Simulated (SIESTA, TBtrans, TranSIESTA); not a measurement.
## 1 layer of Ag in Nb(110), on the host's in-plane sites: electron transport, first of a series

Aim: the trend of the conductance over a series that starts from 1 layer of Ag in Nb(110), on the host's in-plane sites. The current runs along the third cell vector; the first and last atoms are layers of the leads.

Method: PBE, numerical atomic orbitals (DZP), PseudoDojo norm-conserving files converted to PSML; Green functions with half-infinite leads, in the first sound run; inputs show where later runs differ, in SIESTA 5.4.2, TranSIESTA 5.4.2 and TBtrans 5.4.2.

### Step 1. Starting point

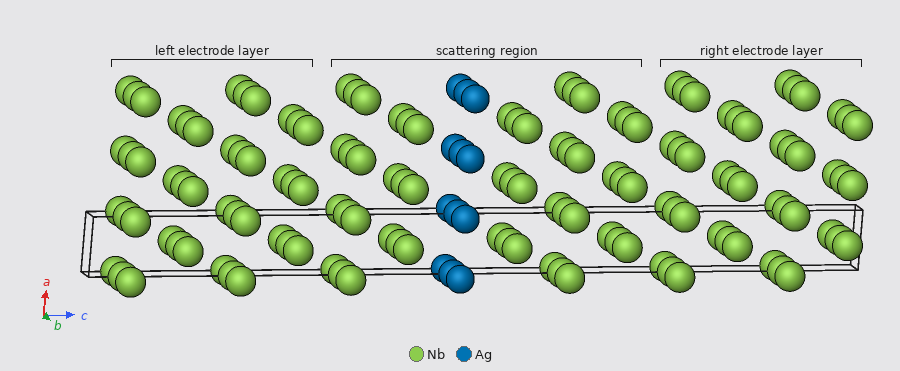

Start, viewed from the side, with the c axis across the page; niobium green, silver blue. 3×2×1 cells are drawn. Some periodic images of atoms are drawn too.

The cell holds 14 atoms: 13 Nb and 1 Ag. Its edges and angles: a = 3.320 Å, b = 2.875 Å, c = 32.811 Å, α = 90.0°, β = 90.0°, γ = 54.7°. Regions: left electrode layer, 4 atoms (4 Nb); scattering region, 6 atoms (5 Nb and 1 Ag); right electrode layer, 4 atoms (4 Nb). The structure's axis is c.

Coordinates:

```xyz
14
Lattice="3.3200 0.0000 0.0000 1.6600 2.3476 0.0000 0.0000 0.0000 32.8113" Properties=species:S:1:pos:R:3 pbc="T T T"
Nb    0.0000    0.0000    1.1738
Nb    1.6600    0.0000    3.5214
Nb    0.0000    0.0000    5.8690
Nb    1.6600    0.0000    8.2166
Nb    0.0000    0.0000   10.5642
Nb    1.6600    0.0000   12.9118
Ag    0.0000    0.0000   15.2319
Nb    1.6600    0.0000   17.5519
Nb    0.0000    0.0000   19.8995
Nb    1.6600    0.0000   22.2471
Nb    0.0000    0.0000   24.5947
Nb    1.6600    0.0000   26.9423
Nb    0.0000    0.0000   29.2899
Nb    1.6600    0.0000   31.6375
```

### Step 2. The electrode

The half-infinite leads enter through self-energies, which come from the Hamiltonian of one bulk principal layer. This run also gives the lead's Fermi level, to which the junction is matched.

ELEC.fdf

```
SystemLabel ELEC
NumberOfAtoms 4
NumberOfSpecies 2
%block ChemicalSpeciesLabel
  1 41 Nb
  2 47 Ag
%endblock ChemicalSpeciesLabel
LatticeConstant 1.0 Ang
%block LatticeVectors
  3.320000 0.000000 0.000000
  1.660000 2.347595 0.000000
  0.000000 0.000000 9.390378
%endblock LatticeVectors
AtomicCoordinatesFormat Ang
%block AtomicCoordinatesAndAtomicSpecies
  0.000000 0.000000 1.173797 1
  1.660000 0.000000 3.521392 1
  0.000000 0.000000 5.868986 1
  1.660000 0.000000 8.216581 1
%endblock AtomicCoordinatesAndAtomicSpecies
XC.Functional GGA
XC.Authors PBE
PAO.BasisSize DZP
PAO.EnergyShift 0.01 Ry
PAO.SplitNorm 0.15
Mesh.Cutoff 300 Ry
ElectronicTemperature 300 K
Spin non-polarized
MaxSCFIterations 200
SCF.MustConverge true
SCF.DM.Tolerance 0.0001
SCF.H.Tolerance 0.001 eV
SCF.Mixer.Method Pulay
SCF.Mixer.Weight 0.05
SCF.Mixer.History 10
WriteMullikenPop 1
%block kgrid.MonkhorstPack
  8 0 0 0.0
  0 10 0 0.0
  0 0 10 0.0
%endblock kgrid.MonkhorstPack
Diag.ParallelOverK true
TS.HS.Save true
TS.DE.Save true
```

Launch:

```
> OMP_NUM_THREADS=1 mpirun -n 8 siesta ELEC.fdf > s0.lead.out
```

Output:

```text
[set-up: chosen lines alone; mixer, timer, moment and ruler lines and repeats of a warning are left out throughout]
                           *  WELCOME TO SIESTA  *
reinit: Reading from file ELEC.fdf
reinit: System Label: ELEC
Semicore shell(s) with  8 electrons included in the valence for Nb
Semicore shell(s) with  8 electrons included in the valence for Ag
%block PAO.Basis                 # Define Basis set
# WARNING: This information might be incomplete!
Nb                    5                    # Species label, number of l-shells
 n=4   0   1                         # n, l, Nzeta
   3.051
   1.000
 n=5   0   2                         # n, l, Nzeta
   7.969      5.996
   1.000      1.000
 n=4   1   1                         # n, l, Nzeta
   3.497
   1.000
 n=5   1   1                         # n, l, Nzeta
   7.969
   1.000
 n=4   2   2                         # n, l, Nzeta
   6.142      4.248
   1.000      1.000
Ag                    5                    # Species label, number of l-shells
 n=4   0   1                         # n, l, Nzeta
   2.481
   1.000
 n=5   0   2                         # n, l, Nzeta
   6.899      5.057
   1.000      1.000
 n=4   1   1                         # n, l, Nzeta
   2.799
   1.000
 n=5   1   1                         # n, l, Nzeta
   6.899
   1.000
 n=4   2   2                         # n, l, Nzeta
   4.369      2.859
   1.000      1.000
%endblock PAO.Basis
siesta: System type = bulk
initatomlists: Number of atoms, orbitals, and projectors:      4    76    72
redata: Spin configuration                          = none
redata: Mesh Cutoff                                 =   300.0000 Ry
redata: Max. number of SCF Iter                     =      200
Total number of electrons:    52.000000
siesta: k-grid: Number of k-points = 449
Attempting to read DM from file... Failed...
InitMesh: MESH = 30 x 30 x 100 = 90000
InitMesh: Mesh cutoff (required, used) =   300.000   313.427 Ry
[...]
iscf     Eharris(eV)        E_KS(eV)     FreeEng(eV)     dDmax    Ef(eV) dHmax(eV)
   scf:    1    -6753.920077    -6773.029737    -6773.043103  0.526296 -3.122296  5.699149
   scf:    2    -6774.148938    -6773.594196    -6773.607614  0.037945 -3.204761  5.233260
   scf:    3    -6778.332229    -6776.605354    -6776.622400  0.339897 -4.171601  0.076403
   scf:    4    -6776.608374    -6776.607713    -6776.624326  0.010457 -4.145612  0.102343
   scf:    5    -6776.607936    -6776.607948    -6776.624714  0.003832 -4.204923  0.018670
   scf:    6    -6776.608036    -6776.607994    -6776.624739  0.000463 -4.203969  0.011542
   scf:    7    -6776.608111    -6776.608056    -6776.624757  0.000557 -4.199748  0.000582
mix: Pulay -- inversion failed, > SVD [rank/size] 4 / 6
   scf:    8    -6776.608057    -6776.608056    -6776.624757  0.000004 -4.199766  0.000573
SCF Convergence by DM+H criterion
max |DM_out - DM_in|         :     0.0000036808
max |H_out - H_in|      (eV) :     0.0005730344
SCF cycle converged after 8 iterations
[...]
siesta: E_KS(eV) =            -6776.6081
[...]
Max    0.000004    constrained
[...]
siesta: Final energy (eV):
siesta:  Band Struct. =   -1416.972876
siesta:       Kinetic =    1966.733171
siesta:       Hartree =     814.120892
siesta:         Edftu =       0.000000
siesta:       Eso     =       0.000000
siesta:    Ext. field =       0.000000
siesta:         Exch. =   -1319.419851
siesta:         Corr. =     -99.458149
siesta:     Bulk bias =       0.000000
siesta:   Exch.-corr. =   -1418.878000
siesta:  Ion-electron =   -3939.891243
siesta:       Ion-ion =   -4198.692877
siesta:       Ekinion =       0.000000
siesta: D3 dispersion =       0.000000
siesta:         Total =   -6776.608056
siesta:         Fermi =      -4.199766
[...]
WARNING: BASIS_ENTHALPY and BASIS_HARRIS_ENTHALPY files are deprecated. They will be removed in future releases.
[...]
Mulliken Atomic Populations:
Atom #   charge [q] valence [e]  Species
     1     0.000000   13.000000  Nb
     2    -0.000000   13.000000  Nb
     3     0.000000   13.000000  Nb
     4    -0.000000   13.000000  Nb
--------------------
 Total     0.000000
[...]
Job completed
Job completed
```

Elapsed: 7.9 s, on 8 MPI ranks of Arm Neoverse V2, shared host; peak memory 1.4 GiB.

This step gave:

```
free energy                                    : -6776.6248 eV
Fermi energy                                   : -4.200 eV
orbitals                                       : 76
largest coupling past the next principal layer : 0 eV
```

SIESTA lists orbital radii in bohr. The longest on the lead's atoms, 7.97 bohr, is 4.22 Å, so two such orbitals overlap up to 8.43 Å; the nearest atoms of layers two apart are 11.85 Å apart. The projectors of the pseudopotentials let the Hamiltonian reach a little farther than the overlap.

The open system couples each principal layer to its neighbours alone. The stored Hamiltonian has no element past the next layer.

### Step 3. The junction at zero bias, 14 atoms, case layers 1

This step: PBE, numerical atomic orbitals (DZP), PseudoDojo norm-conserving files converted to PSML; open system by non-equilibrium Green functions (TranSIESTA 5.4.2).

The scattering region is made self-consistent with the leads attached; the density comes from a contour in the complex plane, and the charge is free to flow in or out.

DEV.fdf

```
SystemLabel DEV
NumberOfAtoms 14
NumberOfSpecies 2
%block ChemicalSpeciesLabel
  1 41 Nb
  2 47 Ag
%endblock ChemicalSpeciesLabel
LatticeConstant 1.0 Ang
%block LatticeVectors
  3.320000 0.000000 0.000000
  1.660000 2.347595 0.000000
  0.000000 0.000000 32.811301
%endblock LatticeVectors
AtomicCoordinatesFormat Ang
%block AtomicCoordinatesAndAtomicSpecies
  0.000000 0.000000 1.173797 1
  1.660000 0.000000 3.521392 1
  0.000000 0.000000 5.868986 1
  1.660000 0.000000 8.216581 1
  0.000000 0.000000 10.564175 1
  1.660000 0.000000 12.911770 1
  0.000000 0.000000 15.231853 2
  1.660000 0.000000 17.551937 1
  0.000000 0.000000 19.899532 1
  1.660000 0.000000 22.247126 1
  0.000000 0.000000 24.594721 1
  1.660000 0.000000 26.942315 1
  0.000000 0.000000 29.289910 1
  1.660000 0.000000 31.637504 1
%endblock AtomicCoordinatesAndAtomicSpecies
XC.Functional GGA
XC.Authors PBE
PAO.BasisSize DZP
PAO.EnergyShift 0.01 Ry
PAO.SplitNorm 0.15
Mesh.Cutoff 300 Ry
ElectronicTemperature 300 K
Spin non-polarized
MaxSCFIterations 200
SCF.MustConverge true
SCF.DM.Tolerance 0.002
SCF.H.Tolerance 0.03 eV
TS.SCF.DM.Tolerance 0.0001
TS.SCF.H.Tolerance 2.205e-04 Ry
SCF.Mixer.Method Pulay
SCF.Mixer.Weight 0.05
SCF.Mixer.History 10
WriteMullikenPop 1
%block kgrid.MonkhorstPack
  8 0 0 0.0
  0 10 0 0.0
  0 0 2 0.0
%endblock kgrid.MonkhorstPack
%block TS.Elecs
  Left
  Right
%endblock TS.Elecs
%block TS.Elec.Left
  HS ELEC.TSHS
  DM-init bulk
  chemical-potential Left
  semi-inf-direction -A3
  electrode-position 1
  bulk true
  Eta 0.0001 eV
  Out-of-core true
  tbt.Out-of-core false
%endblock TS.Elec.Left
%block TS.Elec.Right
  HS ELEC.TSHS
  DM-init bulk
  chemical-potential Right
  semi-inf-direction +A3
  electrode-position end -1
  bulk true
  Eta 0.0001 eV
  Out-of-core true
  tbt.Out-of-core false
%endblock TS.Elec.Right
%block TS.ChemPots
  Left
  Right
%endblock TS.ChemPots
%block TS.ChemPot.Left
  mu V/2
  contour.eq
    begin
      C-Left
      T-Left
    end
%endblock TS.ChemPot.Left
%block TS.Contour.C-Left
  part circle
  from -110.0 eV + V/2 to -10 kT + V/2
  points 40
  method g-legendre
%endblock TS.Contour.C-Left
%block TS.Contour.T-Left
  part tail
  from prev to inf
  points 10
  method g-fermi
%endblock TS.Contour.T-Left
%block TS.ChemPot.Right
  mu -V/2
  contour.eq
    begin
      C-Right
      T-Right
    end
%endblock TS.ChemPot.Right
%block TS.Contour.C-Right
  part circle
  from -110.0 eV - V/2 to -10 kT - V/2
  points 40
  method g-legendre
%endblock TS.Contour.C-Right
%block TS.Contour.T-Right
  part tail
  from prev to inf
  points 10
  method g-fermi
%endblock TS.Contour.T-Right
TS.Elecs.Neglect.Principal true
TS.Contours.Eq.Pole 2.5 eV
%block TS.Contours.nEq
  neq
%endblock TS.Contours.nEq
%block TS.Contour.nEq.neq
  part line
  from -|V|/2 - 5 kT to |V|/2 + 5 kT
  delta 0.02 eV
  method mid-rule
%endblock TS.Contour.nEq.neq
Diag.ParallelOverK true
SaveElectrostaticPotential true
DM.UseSaveDM true
SolutionMethod transiesta
TS.Voltage 0 eV
TS.SCF.dQ.Converge false
TS.Contours.nEq.Eta 0.005 eV
```

Launch:

```
> OMP_NUM_THREADS=1 mpirun -n 8 siesta DEV.fdf > s0.scf0.out
```

Output:

```text
[set-up: chosen lines alone; mixer, timer, moment and ruler lines and repeats of a warning are left out throughout]
                           *  WELCOME TO SIESTA  *
reinit: Reading from file DEV.fdf
reinit: System Label: DEV
Semicore shell(s) with  8 electrons included in the valence for Nb
Semicore shell(s) with  8 electrons included in the valence for Ag
# WARNING: This information might be incomplete!
siesta: System type = bulk
initatomlists: Number of atoms, orbitals, and projectors:     14   266   252
redata: Spin configuration                          = none
redata: Mesh Cutoff                                 =   300.0000 Ry
redata: Max. number of SCF Iter                     =      200
Total number of electrons:   188.000000
siesta: k-grid: Number of k-points = 93
Electrode: Left has very few k-points in the semi-infinite direction, at least 20 is recommended.
ts: Voltage                                         =    0.0000 Volts
ts: Electronic temperature                          =  300.000000 K
ts: Solution method                                 =    BTD
ts:           >> Electrodes <<
ts: >> Left
ts:   Semi-infinite direction for electrode         = negative wrt. E3
ts:   Chemical shift                                =    0.000000 eV
ts:   Electronic temperature                        =  300.000000 K
ts:   Bulk H, S in electrode region                 =    T
ts: >> Right
ts:   Semi-infinite direction for electrode         = positive wrt. E3
ts:   Chemical shift                                =    0.000000 eV
ts:   Electronic temperature                        =  300.000000 K
ts:   Bulk H, S in electrode region                 =    T
ts:            >> Residual contour <<
ts:    Number of poles                              =   16
ts:          >> Equilibrium contour <<
 Left principal cell is perfect!
 Right principal cell is perfect!
Attempting to read DM, EDM from TSDE file... Failed...
Attempting to read DM from file... Failed...
transiesta: Initialization run using siesta
InitMesh: MESH = 30 x 30 x 360 = 324000
InitMesh: Mesh cutoff (required, used) =   300.000   332.706 Ry
[...]
iscf     Eharris(eV)        E_KS(eV)     FreeEng(eV)     dDmax    Ef(eV) dHmax(eV)
   scf:    1   -24430.807124   -25652.179065   -25652.206166  0.761338 -2.806908427.180928
   scf:    2    93377.905468    11136.936833    11136.917048  3.947397 -9.152927**********
   scf:    3   -30305.934747   -25666.998677   -25667.041066  3.848175 -2.893528248.567973
   scf:    4   -26212.889404   -26209.569792   -26209.611385  0.768009 -3.407906 42.791327
   scf:    5   -26176.745185   -26214.532949   -26214.573684  0.183709 -3.457898 66.637875
   scf:    6   -26186.748066   -26222.977078   -26223.019017  0.134624 -3.424610 56.156499
   scf:    7   -26222.320881   -26228.137747   -26228.178388  0.050185 -3.602336 28.429854
   scf:    8   -26055.544344   -26177.190392   -26177.232371  0.161390 -4.131483129.522290
   scf:    9   -25778.183960   -26135.889574   -26135.930628  0.306115 -4.042335178.449773
   scf:   10   -26251.846979   -26202.619098   -26202.661694  0.085494 -4.468608106.004617
   scf:   11   -25337.172515   -26001.610610   -26001.648224  0.274799 -5.250781268.448232
   scf:   12   -26314.667115   -26223.290227   -26223.343423  0.121511 -5.108371 72.012102
   scf:   13   -26234.583884   -26240.067359   -26240.118562  0.076299 -5.173828  8.138059
   scf:   14   -26239.400274   -26240.182540   -26240.234754  0.018517 -5.202381  9.164927
   scf:   15   -26239.409465   -26240.468712   -26240.520000  0.019368 -5.206106  9.005846
   scf:   16   -26240.783774   -26240.655384   -26240.707017  0.007582 -5.216696  4.961626
   scf:   17   -26240.756764   -26240.727421   -26240.779303  0.003679 -5.220787  1.414402
   scf:   18   -26240.725877   -26240.729642   -26240.781850  0.003875 -5.254812  0.503993
   scf:   19   -26240.729890   -26240.731758   -26240.783800  0.003218 -5.236199  0.756084
   scf:   20   -26240.735811   -26240.734634   -26240.786716  0.001712 -5.245544  0.286942
   scf:   21   -26240.734824   -26240.734747   -26240.786820  0.001220 -5.248838  0.310134
   scf:   22   -26240.735132   -26240.734956   -26240.787023  0.000852 -5.251979  0.271085
   scf:   23   -26240.735269   -26240.735141   -26240.787213  0.000503 -5.257601  0.178501
   scf:   24   -26240.735285   -26240.735240   -26240.787323  0.000699 -5.267464  0.082174
[... further lines left out ...]
ts-q:    83.022    51.019     0.981    51.019     0.978 -0.454E-03
ts-scf:   21   -31836.758452   -31836.732094   -31836.732094  0.000333 -5.274689  0.043873
ts-q:    83.022    51.019     0.981    51.019     0.979  0.134E-03
ts-scf:   22   -31836.790047   -31836.760699   -31836.760699  0.000382 -5.274689  0.054901
ts-q:    83.021    51.019     0.981    51.019     0.979 -0.716E-03
ts-scf:   23   -31836.719375   -31836.740586   -31836.740586  0.000390 -5.274689  0.015970
ts-q:    83.021    51.019     0.981    51.019     0.979 -0.611E-03
ts-scf:   24   -31836.765948   -31836.753200   -31836.753200  0.000329 -5.274689  0.019103
ts-q:    83.021    51.019     0.980    51.019     0.979 -0.516E-03
ts-scf:   25   -31836.747969   -31836.750525   -31836.750525  0.000224 -5.274689  0.011427
ts-q:    83.021    51.019     0.980    51.019     0.979 -0.543E-03
ts-scf:   26   -31836.744415   -31836.747487   -31836.747487  0.000092 -5.274689  0.011643
ts-q:    83.021    51.019     0.980    51.019     0.979 -0.732E-03
ts-scf:   27   -31836.735608   -31836.741668   -31836.741668  0.000114 -5.274689  0.006293
ts-q:    83.021    51.019     0.980    51.019     0.979 -0.816E-03
ts-scf:   28   -31836.746389   -31836.744083   -31836.744083  0.000190 -5.274689  0.005696
ts-q:    83.021    51.019     0.980    51.019     0.979 -0.816E-03
ts-scf:   29   -31836.747086   -31836.745585   -31836.745585  0.000092 -5.274689  0.003419
ts-q:    83.021    51.019     0.980    51.019     0.979 -0.709E-03
ts-scf:   30   -31836.760809   -31836.753128   -31836.753128  0.000132 -5.274689  0.006396
ts-q:    83.021    51.019     0.980    51.019     0.979 -0.798E-03
ts-scf:   31   -31836.748416   -31836.750829   -31836.750829  0.000063 -5.274689  0.003756
ts-q:    83.021    51.019     0.980    51.019     0.979 -0.764E-03
ts-scf:   32   -31836.749434   -31836.750110   -31836.750110  0.000043 -5.274689  0.001994
SCF Convergence by DM+H criterion
max |DM_out - DM_in|         :     0.0000429001
max |H_out - H_in|      (eV) :     0.0019942168
     Q(TS) - Q(dev)          :    -0.0007635145
SCF cycle converged after 32 iterations
[...]
siesta: E_KS(eV) =           -26240.6363
[...]
Max    0.751849    constrained
[...]
Max    0.751849    constrained
[...]
transiesta: Charge distribution, target =    188.00000
Total charge                  [Q]  :    187.99924
Device                        [D]  :     83.02117
Left                          [E1] :    51.01906
Left                 / device [C1] :     0.98028
Right                         [E2] :    51.01906
Right                / device [C2] :     0.97872
Other                         [O]  :      0.98094
Excess charge                [dQ]  : -7.63515E-04
[...]
siesta: Final energy (eV):
siesta:  Band Struct. =   -5467.327404
siesta:       Kinetic =    7825.984483
siesta:       Hartree =    4567.111774
siesta:         Edftu =       0.000000
siesta:       Eso     =       0.000000
siesta:    Ext. field =       0.000000
siesta:         Exch. =   -4882.439709
siesta:         Corr. =    -357.681702
siesta:     Bulk bias =       0.000000
siesta:   Exch.-corr. =   -5240.121411
siesta:  Ion-electron =  -18417.640566
siesta:       Ion-ion =  -14975.970627
siesta:       Ekinion =       0.000000
siesta: D3 dispersion =       0.000000
siesta:         Total =  -26240.636347
ts:         E-dN  =       0.000000
ts:     Band Stru =   -2539.767188
ts:       Kinetic =    3902.502513
ts:      Ion-elec =  -20090.272359
ts:         Total =  -31836.750110
siesta:         Fermi =      -5.274689
siesta: Atomic forces (eV/Ang):
siesta:      1    0.000000   -0.000000   -0.000573
siesta:      2   -0.000000    0.000000   -0.000141
siesta:      3    0.000009   -0.000003    0.015048
siesta:      4   -0.000013    0.000005   -0.220481
siesta:      5    0.000005   -0.000003    0.096073
siesta:      6    0.000000   -0.000000   -0.751849
siesta:      7   -0.000001    0.000000   -0.005232
siesta:      8    0.000000   -0.000000    0.748979
siesta:      9    0.000001    0.000000   -0.134517
siesta:     10    0.000002   -0.000003   -0.133888
siesta:     11   -0.000010    0.000006    0.392348
siesta:     12    0.000008   -0.000003   -0.013062
siesta:     13   -0.000000    0.000000   -0.000466
siesta:     14    0.000000    0.000000    0.000714
siesta: ----------------------------------------
siesta:    Tot    0.000000   -0.000000   -0.007046
[...]
WARNING: BASIS_ENTHALPY and BASIS_HARRIS_ENTHALPY files are deprecated. They will be removed in future releases.
[...]
Mulliken Atomic Populations:
Atom #   charge [q] valence [e]  Species
     1     0.000000   13.000000  Nb
     2     0.000001   12.999999  Nb
     3     0.000402   12.999598  Nb
     4    -0.000076   13.000076  Nb
     5     0.022985   12.977015  Nb
     6    -0.052151   13.052151  Nb
     7     0.058364   18.941636  Ag
     8    -0.052101   13.052101  Nb
     9     0.020979   12.979021  Nb
    10     0.001255   12.998745  Nb
    11     0.001236   12.998764  Nb
    12    -0.000128   13.000128  Nb
    13    -0.000001   13.000001  Nb
    14    -0.000000   13.000000  Nb
--------------------
 Total     0.000764
[...]
Job completed
Job completed
```

Elapsed: 2.8 min, on 8 MPI ranks; peak memory 1.9 GiB.

This step gave:

| Quantity | Value |
| --- | --- |
| orbitals | 266 |
| excess charge of the open region | -7.64e-4 e |

The open region is not held to a fixed charge; it ends 7.6e-4 electron under neutrality, which is small.

[end of part 1 of 3]

[Logs are printed without paths, hosts, clocks, repeated set-up lines and the standing remarks that a program may print on its own settings, such as how far it seeks lower states.]

[Hosts, paths, dates, database ids (printed as entryN), source tags and the programs' standing remarks are cut or masked in the printed files.]

[The hand estimate by Mott's formula is printed only where it lies within 25 % of the full integral.]
